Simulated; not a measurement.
## Band-structure calculation, with input and output: Cs3ClO

- system: Cs3ClO (Pmc2₁, 10 atoms in the cell)
- method: DFT PBE, scalar-relativistic, plane waves, PAW, no spin polarisation

The structure was made by a generator, so it may or may not be a known phase. Figures and captions count atoms from 1; the log counts them from 0 in places.

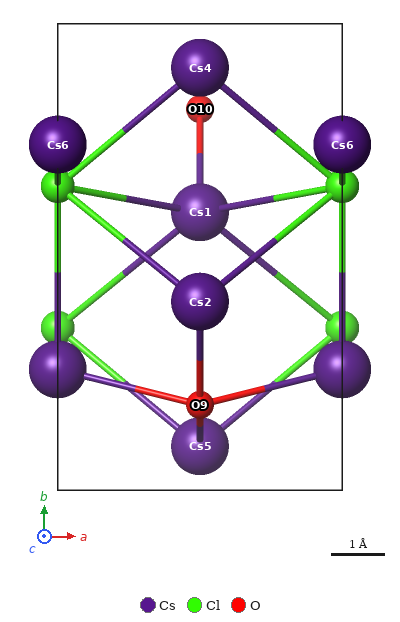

The structure (ball-and-stick view of the cell of the calculation, along the c axis; atoms are numbered from 1 in the order of the input). An atom can appear more than once, as a periodic image.

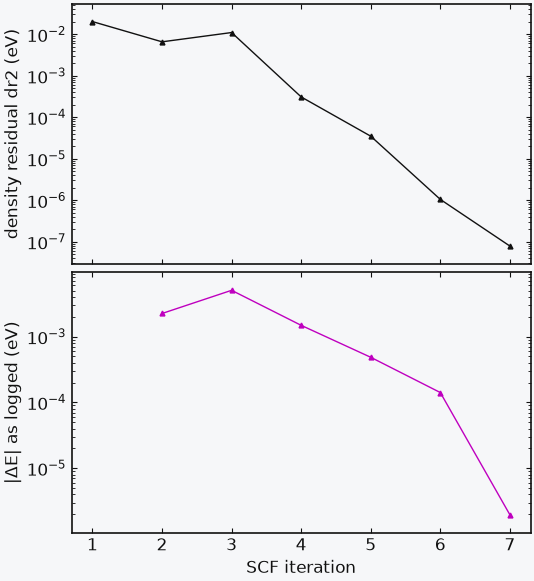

Convergence of the self-consistent field: density residual dr2 and size of the energy change against the SCF iteration. The residual falls almost steadily, with no more than small rises.

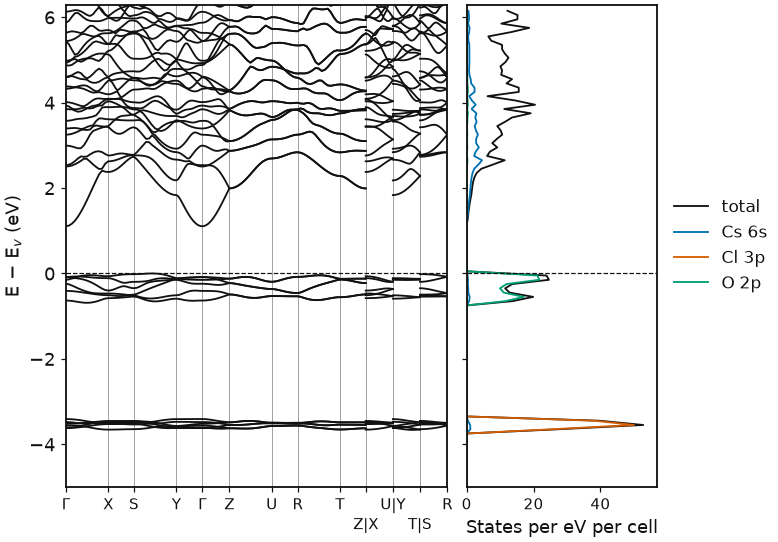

Band structure along Γ–X–S–Y–Γ–Z–U–R–T–Z|X–U|Y–T|S–R and density of states (projected on Löwdin-orthogonalised atomic shells), with energies from the valence-band top. There is a gap of 1.10 eV on this path, indirect, from between S and Y to Γ.

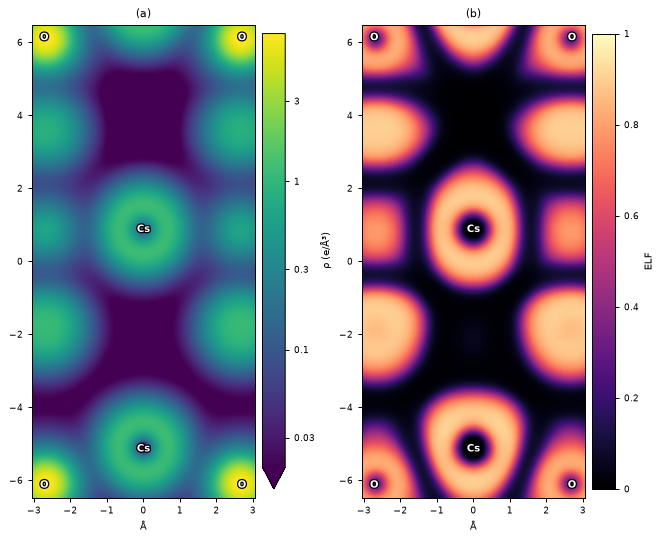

(a) valence pseudo-density; (b) electron localisation function on the (011) plane of the conventional cell. The section cuts through Cs and O sites. Cs–O (2.88 Å): the density is about 0.18 e/Å³ at the midpoint; the ELF is about 0.15 at the midpoint (a largely ionic contact). The density dies away to nearly zero in the voids. The strong features right at Cs lie inside the PAW spheres (semicore, d or f shells) and say nothing about bonding. The fields are those of the smooth PAW valence density.

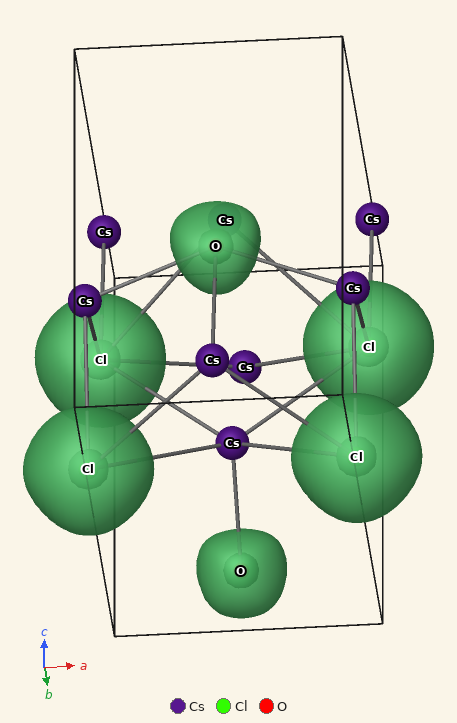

Isosurface of the electron localisation function at 0.7 (green), seen at an oblique angle. Core shells and regions of very low density are left out. Sticks mark near contacts. The outline is the cell set on symmetry axes. Along the contacts the grid gives the following. Cs–O (2.67 Å): the ELF is about 0.20 at the midpoint, which marks a closed-shell, largely ionic contact. Cs–Cl (3.57 Å): the ELF is about 0.05 at the midpoint, as expected for ionic bonding with no shared pair.

The input that produced these results follows, with the program's output.

## The input
```yaml
crystal:
  lattice:
    - [5.417523909, 0.0, 0.0]
    - [0.0, 8.8840846725, 0.0]
    - [0.0, 0.0, 8.4494856148]
  atoms:
    - { symbol: Cs, position: [0.5, 0.5957624817, 0.2639627015] }
    - { symbol: Cs, position: [0.5, 0.4042375183, 0.7639627015] }
    - { symbol: Cs, position: [0.0, 0.2590468766, 0.4630461903] }
    - { symbol: Cs, position: [0.5, 0.9057180626, 0.6739466775] }
    - { symbol: Cs, position: [0.5, 0.0942819374, 0.1739466775] }
    - { symbol: Cs, position: [0.0, 0.7409531234, 0.9630461903] }
    - { symbol: Cl, position: [0.0, 0.6518424068, 0.5499269171] }
    - { symbol: Cl, position: [0.0, 0.3481575932, 0.0499269171] }
    - { symbol: O, position: [0.5, 0.183039517, 0.5491942258] }
    - { symbol: O, position: [0.5, 0.816960483, 0.0491942258] }
basis:
  ecutwfc: 420
kpoints:
  mp_grid: { grid: [6, 4, 4] }
  band_path:
    path:
      - [[0.0, 0.0, 0.0], [0.5, 0.0, 0.0], [0.5, 0.5, 0.0], [0.0, 0.5, 0.0], [0.0, 0.0, 0.0], [0.0, 0.0, 0.5], [0.5, 0.0, 0.5], [0.5, 0.5, 0.5], [0.0, 0.5, 0.5], [0.0, 0.0, 0.5]]
      - [[0.5, 0.0, 0.0], [0.5, 0.0, 0.5]]
      - [[0.0, 0.5, 0.0], [0.0, 0.5, 0.5]]
      - [[0.5, 0.5, 0.0], [0.5, 0.5, 0.5]]
    npoints: 14
hamiltonian:
  xc: pbe
scf:
  occupations: { method: gaussian, width: 0.02 }
  n_extra_bands: 25
output:
  forces: true
  stress: true
  eigenvalues: true
  populations: true
  dos: { projected: true, de: 0.02, nscf_kmesh: { grid: [9, 6, 6] } }
  bader: true
  write_density: true
  write_potential: true
  elf: true
  volumetric_format: npy
```

Launched with:
```bash
dft run input.yaml --threads 1 --pin off --max-ram 2560MiB --backend cpu --events-out ev --progress --plain --runs-dir out
```

## What the program printed
```
scf.n_extra_bands = 25 over 40 filled bands (N_el = 80.0): the run solves 65 bands
Engine: dft, x86_64-unknown-linux-gnu
Pseudopotentials: kind: paw
Pseudopotential: Cs, paw, valence charge 9, recommended cutoff 420 eV (normal), Cs.paw
Pseudopotential: Cl, paw, valence charge 7, recommended cutoff 420 eV (normal), Cl.paw
Pseudopotential: O, paw, valence charge 6, recommended cutoff 420 eV (normal), O.paw
Functional definition: PBE
  parameter kappa = 0.804
  parameter beta = 0.06672455060314922
  exchange = pbe_x(kappa = kappa, mu = beta*pi^2/3)
  correlation = pbe_c(beta = beta)
Crystal: 10 atoms, lattice volume = 406.672 Å³
Basis set: ecut = 420 eV, 7919 PW (Γ), exchange–correlation on 80×120×120 points (8 copies of the dense FFT grid, shifted against one another)
Bands: 65, of which v1, the nominal top of the filled ones, is band 40 counted from 1 (39 counted from 0)
Symmetry: 4 space group operations
Space group: Pmc21 (ITA 26), of the structure as read, at distance tolerance 7.4e-5 Å
k-points: 36 of 96 (time reversal used)
Non-local potential: Cs, projectors of the file, l = 0: 3, l = 1: 2, l = 2: 2, l = 3: 2
Non-local potential: Cl, projectors of the file, l = 0: 2, l = 1: 2, l = 2: 2
Non-local potential: O, projectors of the file, l = 0: 2, l = 1: 2, l = 2: 1
PAW form: soft (Blöchl's): semilocal exchange-correlation on the pseudo side does not see the compensation charge
PAW one-centre angular grid: Cs, 194 points (default); XC on 64 Gauss nodes
PAW one-centre angular grid: Cl, 110 points (default); XC on 64 Gauss nodes
PAW one-centre angular grid: O, 110 points (default); XC on 64 Gauss nodes
Initial density: superposition of atomic densities (neutral atoms: chi_scale 0, normalization atom), corrected by the library's trained network
Initial wavefunctions: pseudopotential atomic-orbital guess
Functional: x = pbe(κ = 0.804, μ = 0.2195149727645171), c = pbe(β = 0.06672455060314922)
SCF iter   1: F=—  HF=-37326.975261 eV  |F-HF|=—  |Δ(HF+E_count)|=         —  Δρ=1.86e-3  dr2=2.02e-2  ethr=1.77e-3  ⟨swp⟩=9.4  Hψ=13054  notcnv=0  defer=301
preconditioner: auto → Resta (q_TF=auto, 2.081 Å⁻¹)  ε∞=2.7  [insulator: Δε(μ)=1.085 eV  Ē_g=11.584 eV  σ=0.020 eV  W_gap=1.00  n_scr=66 (ndim 8)  ℏωp=15.2 eV  f_vac=0.116  D(μ)=0.00/eV (n_scr^D=0)  ε∞_Penn≈2.7]
SCF iter   2: F=—  HF=-37326.977499 eV  |F-HF|=—  |Δ(HF+E_count)|=   2.24e-3  Δρ=1.01e-3  dr2=6.57e-3  ethr=2.53e-5  ⟨swp⟩=2.4  Hψ=4136  notcnv=0  defer=714
SCF iter   3: F=—  HF=-37326.982542 eV  |F-HF|=—  |Δ(HF+E_count)|=   5.04e-3  Δρ=1.56e-3  dr2=1.10e-2  ethr=8.21e-6  ⟨swp⟩=3.0  Hψ=3045  notcnv=0  defer=714
SCF iter   4: F=—  HF=-37326.981064 eV  |F-HF|=—  |Δ(HF+E_count)|=   1.48e-3  Δρ=2.04e-4  dr2=3.09e-4  ethr=8.21e-6  ⟨swp⟩=2.0  Hψ=2908  notcnv=0  defer=714
SCF iter   5: F=—  HF=-37326.981548 eV  |F-HF|=—  |Δ(HF+E_count)|=   4.84e-4  Δρ=8.12e-5  dr2=3.50e-5  ethr=3.86e-7  ⟨swp⟩=2.0  Hψ=2887  notcnv=0  defer=714
SCF iter   6: F=—  HF=-37326.981407 eV  |F-HF|=—  |Δ(HF+E_count)|=   1.41e-4  Δρ=1.21e-5  dr2=1.05e-6  ethr=4.38e-8  ⟨swp⟩=2.0  Hψ=3374  notcnv=0  defer=714
SCF iter   7: F=-37326.981409 eV  HF=-37326.981409 eV  |F-HF|=4.84e-8  |Δ(HF+E_count)|=   1.96e-6  Δρ=3.41e-6  dr2=7.89e-8  ethr=1.25e-10  ⟨swp⟩=17.2  Hψ=21056  notcnv=0
SCF 1 converged in 7 iterations: F = -37326.981409 eV  dr2 = 7.89e-8
  greatest PAW one-centre occupation: 0.925 electrons in one spin orbital (limit 2), on the Cs atom at site 4 (counted from 0), in its partial waves of l = 0
NSCF: frozen V_eff on 172 k-points
NSCF: frozen V_eff on 80 k-points
SCF converged after 7 iterations
Free energy (F): -37326.981409 eV
Harris-Foulkes:  -37326.981409 eV  (|F-HF|=4.84e-8)
Internal energy: -37326.981409 eV  (E = F + TS)
E sigma→0 (E₀):  -37326.981409 eV
Fermi energy:    5.291089 eV
--- Per-component energies (eV) ---
  E_band       = -360.437997
  E_kinetic    = 1529.178492
  E_local      = -3217.714303  (includes V_loc(G=0)·N_el)
  E_nonlocal   = 333.836986
  E_hartree    = 1190.290738
  E_xc         = -1413.786042
  E_vxc        = -1199.075482  (∫ρ·V_xc dr)
  E_paw        = -32033.269645  (= ΣΔE_a)
  E_vpaw       = -187.239913  (= ΣTr[D̂ρ^β])
  E_aug_tail   = 0.004877  (compensation charges beyond the density's cutoff)
  E_ewald      = -3715.522513
  E_smearing   = -0.000000  (= −TS)
  E_closure    = 0.000000  (closes the sum)
  Σ components = -37326.981409   (vs F -37326.981409, Δ=0.00e0)
--- Forces (eV/Å), atoms counted from 1 ---
  atom   1  Cs     0.00000000    -0.00266849    -0.00115859
  atom   2  Cs     0.00000000     0.00266849    -0.00115859
  atom   3  Cs    -0.00000000    -0.00118114     0.00018614
  atom   4  Cs     0.00000000     0.00139205    -0.00325120
  atom   5  Cs     0.00000000    -0.00139205    -0.00325120
  atom   6  Cs     0.00000000     0.00118114     0.00018614
  atom   7  Cl     0.00000000     0.00025556     0.00075392
  atom   8  Cl     0.00000000    -0.00025556     0.00075392
  atom   9  O      0.00000000    -0.00136597     0.00344464
  atom  10  O      0.00000000     0.00136597     0.00344464
  max |Σ_I F_I| component: 5.02e-5 eV/Å
--- Stress (GPa, compression-positive) ---
        0.008107       0.000000       0.000000
        0.000000       0.008778       0.000000
        0.000000       0.000000       0.031253
  P = ⅓ Tr σ = 0.0160 GPa (0.160 kbar)
--- Band table (eV; the first three rows and the last of 36) ---
  k-point 0: bands = ["-17.2887", "-17.2429", "-17.0491", "-17.0131", "-16.9130", "-16.8825", "-10.4482", "-10.4457", "-9.9547", "-9.8977", "-4.4718", "-4.4468", "-4.3768", "-4.2826", "-4.2276", "-4.2105", "-4.0707", "-4.0608", "-3.9801", "-3.8892", "-3.8383", "-3.7878", "-3.7302", "-3.6429", "-3.5830", "-3.4348", "-3.4330", "-3.4019", "1.1186", "1.1245", "1.1735", "1.2164", "1.2594", "1.3303", "4.1054", "4.3313", "4.4988", "4.5892", "4.6517", "4.6552", "5.8448", "7.2439", "7.2752", "7.7343", "7.9893", "8.1345", "8.3145", "8.5857", "8.6715", "8.7522", "9.0650", "9.1232", "9.3336", "9.3474", "9.6193", "9.6661", "9.7214", "10.1790", "10.1828", "10.3736", "10.6123", "10.8690", "11.0834", "11.1672", "11.3787"]
  k-point 1: bands = ["-17.2815", "-17.2489", "-17.0463", "-17.0220", "-16.9057", "-16.8851", "-10.4473", "-10.4457", "-9.9470", "-9.9067", "-4.4915", "-4.4131", "-4.3106", "-4.2833", "-4.2525", "-4.2388", "-4.0820", "-4.0770", "-3.9840", "-3.8778", "-3.8381", "-3.8143", "-3.7123", "-3.6492", "-3.5435", "-3.4390", "-3.4384", "-3.4203", "1.1075", "1.1414", "1.1556", "1.2309", "1.2412", "1.2942", "4.1466", "4.3241", "4.4729", "4.5968", "4.6097", "4.6435", "6.1223", "7.2161", "7.3765", "7.6121", "7.9595", "8.1182", "8.2486", "8.4848", "8.6566", "8.8126", "9.0408", "9.0506", "9.0697", "9.2222", "9.8210", "9.9026", "10.0724", "10.2163", "10.3161", "10.4919", "10.7401", "10.7840", "11.0192", "11.1257", "11.4552"]
  k-point 2: bands = ["-17.2646", "-17.2646", "-17.0369", "-17.0369", "-16.8933", "-16.8933", "-10.4460", "-10.4460", "-9.9276", "-9.9276", "-4.4331", "-4.4331", "-4.3266", "-4.3266", "-4.2211", "-4.2211", "-4.0885", "-4.0885", "-3.9299", "-3.9299", "-3.8431", "-3.8431", "-3.6732", "-3.6732", "-3.4726", "-3.4726", "-3.4428", "-3.4428", "1.1133", "1.1133", "1.1936", "1.1936", "1.2531", "1.2531", "4.2478", "4.2478", "4.5144", "4.5144", "4.6181", "4.6181", "6.7309", "6.7309", "7.6109", "7.6109", "7.8388", "7.8388", "8.5619", "8.5619", "8.5899", "8.5899", "9.0071", "9.0071", "9.0212", "9.0212", "10.1067", "10.1067", "10.3487", "10.3487", "10.5151", "10.5151", "10.6743", "10.6743", "11.1096", "11.1096", "11.5306"]
  k-point 35: bands = ["-17.2462", "-17.2462", "-17.0024", "-17.0024", "-16.9312", "-16.9312", "-10.4497", "-10.4497", "-10.0166", "-10.0166", "-4.5509", "-4.5509", "-4.3340", "-4.3340", "-4.2000", "-4.2000", "-4.0852", "-4.0852", "-3.9362", "-3.9362", "-3.8983", "-3.8983", "-3.5925", "-3.5925", "-3.5898", "-3.5898", "-3.1643", "-3.1643", "1.1764", "1.1764", "1.2217", "1.2217", "1.2408", "1.2408", "4.2048", "4.2048", "4.2804", "4.2804", "4.6596", "4.6596", "7.5780", "7.5780", "7.9901", "7.9901", "8.5703", "8.5703", "8.5831", "8.5831", "8.7373", "8.7373", "9.0599", "9.0599", "9.3231", "9.3231", "9.4231", "9.4231", "10.0790", "10.0790", "10.4127", "10.4127", "10.6055", "10.6055", "11.0788", "11.0788", "11.3927"]
--- Löwdin populations: 10 sites ---
  site symbol       q [e]
     0     Cs      8.1493
     1     Cs      8.1493
     2     Cs      8.1496
     3     Cs      8.1436
     4     Cs      8.1436
     5     Cs      8.1496
     6     Cl      7.7208
     7     Cl      7.7208
     8      O      7.3182
     9      O      7.3182
  spilling = 0.012964 (of n_electrons = 80.000000)
--- Bader charges: 10 sites ---
  site symbol  charge [e]  shift [e]
     0     Cs      0.7666     0.0000
     1     Cs      0.7666     0.0000
     2     Cs      0.7582     0.0000
     3     Cs      0.7537     0.0000
     4     Cs      0.7537     0.0000
     5     Cs      0.7582     0.0000
     6     Cl     -0.8550     0.0000
     7     Cl     -0.8550     0.0000
     8      O     -1.4235     0.0000
     9      O     -1.4235     0.0000
  estimated error of the sums over rays = 1.8e-4 e
```

## Results in brief

| quantity | value |
| --- | --- |
| outcome | converged |
| space group (tolerance 0.01 Å) | Pmc2₁ (26) |
| electrons treated | 80 |
| free energy | −37326.9814 eV |
| Fermi energy | 5.291 eV |
| gap on the k-point mesh | 1.11 eV |
| gap on the band path | 1.11 eV |
| pressure | 0.02 GPa |
| largest force (length of the vector) | 0.004 eV/Å |
| hardware | 1 thread of Intel Xeon @ 2.70GHz, 189 GiB of memory available, shared host |
| wall time | 7.7 min |
| peak memory | 1.6 GiB |
